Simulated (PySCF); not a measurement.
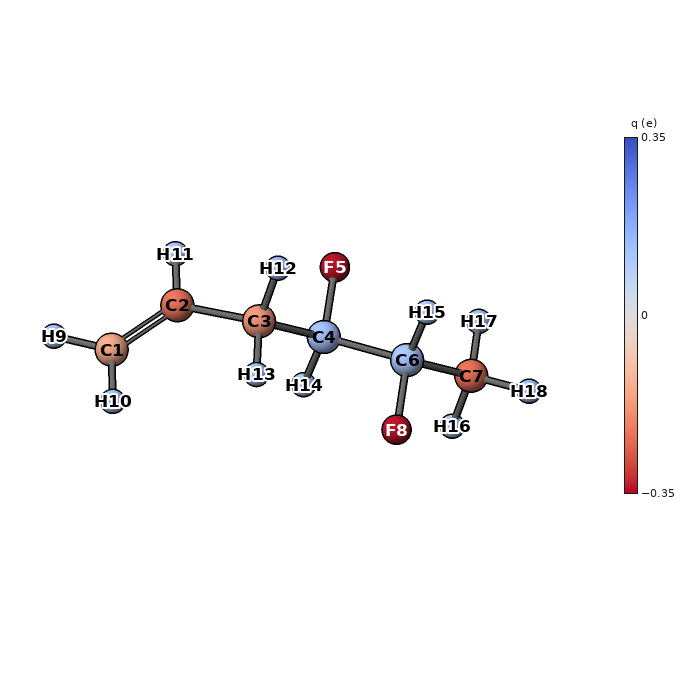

Atoms are coloured by their Mulliken charges. The computed structure is the end point of a GFN2-xTB optimisation. No frequency run is at hand to confirm it as a minimum. Properties computed with PBE0/pcSseg-1, gas phase (PySCF 2.14.0).

Q: Which atom carries the highest charge (most positive or least negative)?

A: H12, H13 (0.14 e).

Q: And the lowest?

A: F5, F8 (−0.34 e).

List the Mulliken charges.

```tsv
atom	value (e)
C1	−0.14
C2	−0.23
C3	−0.18
C4	0.13
F5	−0.34
C6	0.12
C7	−0.24
F8	−0.34
H9	0.12
H10	0.11
H11	0.11
H12	0.14
H13	0.14
H14	0.11
H15	0.10
H16	0.12
H17	0.13
H18	0.13
```

Mulliken values depend strongly on the basis set and can even reverse the polarity of a bond.

The PBE0/pcSseg-1 NMR shielding run behind this (18 atoms in its input) took 27 s on one thread of Intel Xeon Platinum 8488C, with a peak memory of 0.82 GiB. The host was shared with other jobs.
